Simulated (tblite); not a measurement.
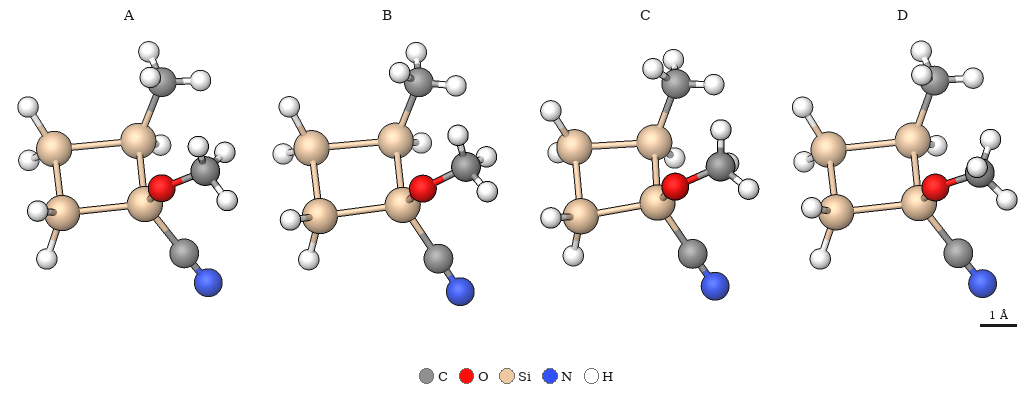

4 geometries from one relaxation of C$_{3}$H$_{11}$NOSi$_{4}$, in shuffled order. A ball-and-stick model, seen at a tilt.

All numbers below come from tblite 0.8.0, GFN2-xTB geometry optimisation, gas phase. 

### Order the frames from highest to lowest energy.

C, B, A, D. They are steps 0, 32, 104, 170, at +1.316 eV, +0.079 eV, +0.017 eV relative to the last. The largest move after the best rigid fit is that of an H atom, 1.47 Å. By element the largest moves are H 1.47 Å, C 0.40 Å, Si 0.35 Å, N 0.34 Å, O 0.22 Å. Near-neighbour distances that change, for instance: Si–Si 2.210 → 2.378 Å, Si–Si 2.245 → 2.377 Å, Si–Si 2.212 → 2.342 Å, Si–Si 2.238 → 2.362 Å. Among the angles between lasting bonds that change: C–O–Si 108.1° → 129.6°, H–Si–H 116.8° → 102.6°, O–Si–Si 117.5° → 105.9°. Groups turn about C–O by about 55°, C–Si by about 20°. Over 170 geometry steps the energy falls by 1.316 eV.

The GFN2-xTB geometry optimisation behind this (20 atoms in its input) needed 1.9 s (wall time) on one thread of Arm Neoverse V2, with a peak memory of 0.18 GiB. The host was shared with other jobs.
